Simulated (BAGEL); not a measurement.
**singlet CH4F2NSi+: a chain of runs**

Wanted: a single-point energy (singlet CH4F2NSi+, HF/def2-SVP), then a single-point energy (doublet CH4F2NSi, NEVPT2(3,3)/def2-SVP), then the energy (doublet CH4F2NSi, CASPT2(3,3)/def2-SVP) of CH4F2NSi. 

Program for the calculation: BAGEL 1.2.2.

### 1 The structure to begin with

The species is CH4F2NSi+ (9 atoms), meant as a singlet with charge +1. As SMILES of the parent species, `[CH2][Si](N)(F)F`. The N3–H8 distance was set to 1.609 Å, away from the relaxed value. That shape belongs to the parent species and isn't relaxed for this state. At this shape a bond of the SMILES string is far longer than usual.

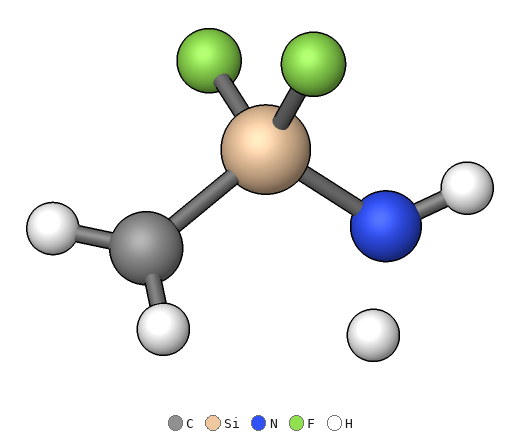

The structure, seen from a chosen angle (carbon grey, silicon light orange, nitrogen blue, fluorine green, hydrogen white).

### 2 A single-point energy at HF/def2-SVP (density fitting with svp-jkfit) (run 1)

Contents of input.json:

```json
{ "bagel" : [

{
  "title" : "molecule",
  "basis" : "svp",
  "df_basis" : "svp-jkfit",
  "angstrom" : false,
  "geometry" : [
    { "atom" : "C", "xyz" : [    -0.41657501,     2.69104370,    -1.29865381 ] },
    { "atom" : "Si", "xyz" : [     1.99509347,     0.37896379,    -0.45772568 ] },
    { "atom" : "N", "xyz" : [     1.10276480,    -1.44367706,     2.00269773 ] },
    { "atom" : "F", "xyz" : [     2.66481241,    -1.13810835,    -2.97162835 ] },
    { "atom" : "F", "xyz" : [     4.59913607,     1.64054495,     0.35731320 ] },
    { "atom" : "H", "xyz" : [    -1.50864773,     3.69883464,     0.11297161 ] },
    { "atom" : "H", "xyz" : [    -0.81814181,     3.19975797,    -3.24337096 ] },
    { "atom" : "H", "xyz" : [    -1.63196748,    -2.76977158,     2.10307620 ] },
    { "atom" : "H", "xyz" : [     2.38513295,    -2.36699724,     3.06188922 ] }
  ]
},

{
  "title" : "hf",
  "charge" : 1
},

{
  "title" : "print",
  "file" : "orbitals.molden",
  "orbitals" : true
}

]}
```

On the command line:

```sh
$ BAGEL_NUM_THREADS=1 BAGEL input.json > input.out
```

Standard output:

```text
* using 1 threads per process

  ===============================================================
  ===============================================================

  *** Geometry ***

  { "atom" : "C", "xyz" : [     -0.416575,      2.691044,     -1.298654 ] },
  { "atom" : "Si", "xyz" : [      1.995093,      0.378964,     -0.457726 ] },
  { "atom" : "N", "xyz" : [      1.102765,     -1.443677,      2.002698 ] },
  { "atom" : "F", "xyz" : [      2.664812,     -1.138108,     -2.971628 ] },
  { "atom" : "F", "xyz" : [      4.599136,      1.640545,      0.357313 ] },
  { "atom" : "H", "xyz" : [     -1.508648,      3.698835,      0.112972 ] },
  { "atom" : "H", "xyz" : [     -0.818142,      3.199758,     -3.243371 ] },
  { "atom" : "H", "xyz" : [     -1.631967,     -2.769772,      2.103076 ] },
  { "atom" : "H", "xyz" : [      2.385133,     -2.366997,      3.061889 ] },

  Number of auxiliary basis functions:      506

  Since a DF basis is specified, we compute 2- and 3-index integrals:
    o Being stored without compression. Storage requirement is 0.036 GB

  Number of basis functions:       94
  Number of electrons      :       49

    * METHOD: MOLECULE                             0.24

  *** RHF ***

  === Nuclear Repulsion ===
   248.2210629355

      * DIIS with orbital gradients will be used.

  === RHF iteration (svp) ===
      0       -581.44749451          0.02206961           0.09
      1       -581.66372371          0.01448476           0.09
      2       -581.78966779          0.00134807           0.09
      3       -581.79175727          0.00040674           0.09
      4       -581.79191252          0.00016494           0.09
      5       -581.79194812          0.00005768           0.09
      6       -581.79195604          0.00002328           0.09
      7       -581.79195758          0.00000916           0.09
      8       -581.79195782          0.00000428           0.09
      9       -581.79195785          0.00000186           0.09
     10       -581.79195785          0.00000076           0.09
     11       -581.79195785          0.00000043           0.09
     12       -581.79195785          0.00000019           0.09
     13       -581.79195785          0.00000010           0.09
     14       -581.79195785          0.00000005           0.09
     15       -581.79195785          0.00000002           0.09
     16       -581.79195785          0.00000001           0.09
     17       -581.79195785          0.00000001           0.09
    * SCF iteration converged.

    * Permanent dipole moment:
           (    3.193775,    -1.438350,     0.029577) a.u.

    * METHOD: HF                                   1.77

    * METHOD: PRINT                                0.01

  ===============================================================
```

Wall time 2.2 s (1 thread of Arm Neoverse V2, shared host); peak memory 0.15 GiB.

### 3 Doublet neutral CH4F2NSi: the energy at NEVPT2(3,3)/def2-SVP (density fitting with svp-jkfit) (run 2)

Contents of job.json:

```json
{ "bagel" : [

{
  "title" : "molecule",
  "basis" : "svp",
  "df_basis" : "svp-jkfit",
  "angstrom" : false,
  "geometry" : [
    { "atom" : "C", "xyz" : [ -0.41657501,  2.69104370, -1.29865381 ] },
    { "atom" : "Si", "xyz" : [  1.99509347,  0.37896379, -0.45772568 ] },
    { "atom" : "N", "xyz" : [  1.10276480, -1.44367706,  2.00269773 ] },
    { "atom" : "F", "xyz" : [  2.66481241, -1.13810835, -2.97162835 ] },
    { "atom" : "F", "xyz" : [  4.59913607,  1.64054495,  0.35731320 ] },
    { "atom" : "H", "xyz" : [ -1.50864773,  3.69883464,  0.11297161 ] },
    { "atom" : "H", "xyz" : [ -0.81814181,  3.19975797, -3.24337096 ] },
    { "atom" : "H", "xyz" : [ -1.63196748, -2.76977158,  2.10307620 ] },
    { "atom" : "H", "xyz" : [  2.38513295, -2.36699724,  3.06188922 ] }
  ]
},
{ "title" : "hf", "charge" : 1 },
{ "title" : "casscf", "nstate" : 1, "nact" : 3, "nclosed" : 23, "nspin" : 1, "active" : [23, 25, 26], "maxiter" : 200, "natocc" : true },
{
  "title" : "nevpt2",
  "nstate" : 1,
  "nact" : 3,
  "nclosed" : 23,
  "nspin" : 1,
  "active" : [23, 25, 26],
  "maxiter" : 200,
  "natocc" : true,
  "ncore" : 9
},
{ "title" : "print", "file" : "orbitals.molden", "orbitals" : true }

]}
```

On the command line:

```sh
$ BAGEL_NUM_THREADS=1 BAGEL job.json > job.out
```

Standard output:

```text
* using 1 threads per process

  ===============================================================
  ===============================================================

  *** Geometry ***

  { "atom" : "C", "xyz" : [     -0.416575,      2.691044,     -1.298654 ] },
  { "atom" : "Si", "xyz" : [      1.995093,      0.378964,     -0.457726 ] },
  { "atom" : "N", "xyz" : [      1.102765,     -1.443677,      2.002698 ] },
[... 5 lines of this table left out ...]
  { "atom" : "H", "xyz" : [      2.385133,     -2.366997,      3.061889 ] },

  Number of auxiliary basis functions:      506

  Since a DF basis is specified, we compute 2- and 3-index integrals:
    o Being stored without compression. Storage requirement is 0.036 GB

[... 18 lines left out ...]
    * SCF iteration converged.
[... 1 line left out ...]
    * Permanent dipole moment:
[... 28 lines left out ...]
    * Second-order optimization converged. *
[... 5 lines left out ...]
      0  0      -582.13677293     6.16e-02      0.00
      1  0      -582.18193552     7.36e-03      0.00
      2  0      -582.18281464     5.13e-04      0.00
[... 4 lines of this table left out ...]
      7  0 *    -582.18281798     1.54e-15      0.00

     * ci vector, state   0, <S^2> = 0.7500
       2a.    -0.9701840984
       .a2    -0.2420502184

    * METHOD: CASSCF                               4.64

    * freezing 9 orbitals

  === DF-NEVPT2 calculation ===

    * 3-index integral transformation done
    * assembly done

      NEVPT2 correlation energy:   -0.7187846566      0.27

          (+0)     -0.6090379253
          (+0)'    -0.0281092660
          (+1)     -0.0145271867
          (+1)'    -0.0000472891
          (+2)     -0.0004435166
          (-1)     -0.0624288017
          (-1)'    -0.0000867270
          (-2)     -0.0041039442

      NEVPT2 total energy:       -582.9016026366

    * METHOD: NEVPT2                               0.46

    * METHOD: PRINT                                0.01

  ===============================================================
```

It took 7.5 s on 1 thread of Arm Neoverse V2, shared host; peak memory 0.15 GiB.

### 4 Doublet neutral CH4F2NSi: the energy at CASPT2(3,3)/def2-SVP (density fitting with svp-jkfit) (run 3)

Changes to input.json since step 2:

```diff
@@ -6,3 +6,2 @@
   "df_basis" : "svp-jkfit",
-  "angstrom" : false,
   "geometry" : [
@@ -26,5 +25,27 @@
 {
+  "title" : "casscf",
+  "nstate" : 1,
+  "nact" : 3,
+  "nclosed" : 23,
+  "nspin" : 1,
+  "active" : [23, 25, 26],
+  "maxiter" : 200,
+  "natocc" : "true"
+},
+
+{
   "title" : "print",
   "file" : "orbitals.molden",
-  "orbitals" : true
+  "orbitals" : "true"
+},
+
+{
+  "title" : "smith",
+  "method" : "caspt2",
+  "ms" : "true",
+  "xms" : "true",
+  "sssr" : "true",
+  "shift" : 0.2,
+  "shift_imag" : "true",
+  "ncore" : 9
 }
```

On the command line:

```sh
$ BAGEL_NUM_THREADS=1 BAGEL input.json > input.out
```

Standard output:

```text
* using 1 threads per process

  ===============================================================
  ===============================================================

  *** Geometry ***

  { "atom" : "C", "xyz" : [     -0.416575,      2.691044,     -1.298654 ] },
  { "atom" : "Si", "xyz" : [      1.995093,      0.378964,     -0.457726 ] },
  { "atom" : "N", "xyz" : [      1.102765,     -1.443677,      2.002698 ] },
[... 5 lines of this table left out ...]
  { "atom" : "H", "xyz" : [      2.385133,     -2.366997,      3.061889 ] },

  Number of auxiliary basis functions:      506

  Since a DF basis is specified, we compute 2- and 3-index integrals:
    o Being stored without compression. Storage requirement is 0.036 GB

[... 18 lines left out ...]
    * SCF iteration converged.
[... 1 line left out ...]
    * Permanent dipole moment:
[... 28 lines left out ...]
    * Second-order optimization converged. *
[... 11 lines left out ...]
     * ci vector, state   0, <S^2> = 0.7500
[... 16 lines left out ...]
    * Zeroth order energy : state  0       -1.0728538085
[... 4 lines left out ...]
       #      aibj      arbs      arbi      airj      risj      airs      arst      rist         Etot      error   time
[... 2 lines left out ...]
       0  -0.60789  -0.00496  -0.06608  -0.01563  -0.00062  -0.02642  -0.00011  -0.00006   -0.7217688  0.0010316   0.15
       1  -0.60797  -0.00498  -0.06621  -0.01570  -0.00066  -0.02671  -0.00011  -0.00006   -0.7223951  0.0001435   0.14
       2  -0.60797  -0.00498  -0.06620  -0.01570  -0.00066  -0.02672  -0.00011  -0.00006   -0.7224092  0.0000266   0.14
       3  -0.60797  -0.00498  -0.06620  -0.01570  -0.00066  -0.02672  -0.00011  -0.00006   -0.7224097  0.0000049   0.15
       4  -0.60797  -0.00498  -0.06620  -0.01570  -0.00066  -0.02672  -0.00011  -0.00006   -0.7224097  0.0000009   0.15

      ------------------------------------------------------------------------------------------------------------------

    * CASPT2 energy : state  0     -582.9077958080
        w/o shift correction       -582.9052276483
        reference weight              0.8376796954

    * METHOD: SMITH                                1.12

  ===============================================================
```

It took 8.4 s on 1 thread of Arm Neoverse V2, shared host; peak memory 0.29 GiB.

### 5 Outcome

| quantity | value |
| --- | --- |
| run 1, HF/def2-SVP: total energy | -581.79196 Eh |
| run 1, HF/def2-SVP: HOMO energy | -16.58 eV |
| run 1, HF/def2-SVP: LUMO energy | -8.04 eV |
| run 1, HF/def2-SVP: HOMO–LUMO gap | 8.54 eV |
| doublet neutral CH4F2NSi, run 2: total energy | -582.90160 Eh |
| doublet neutral CH4F2NSi, run 3: total energy | -582.90780 Eh |
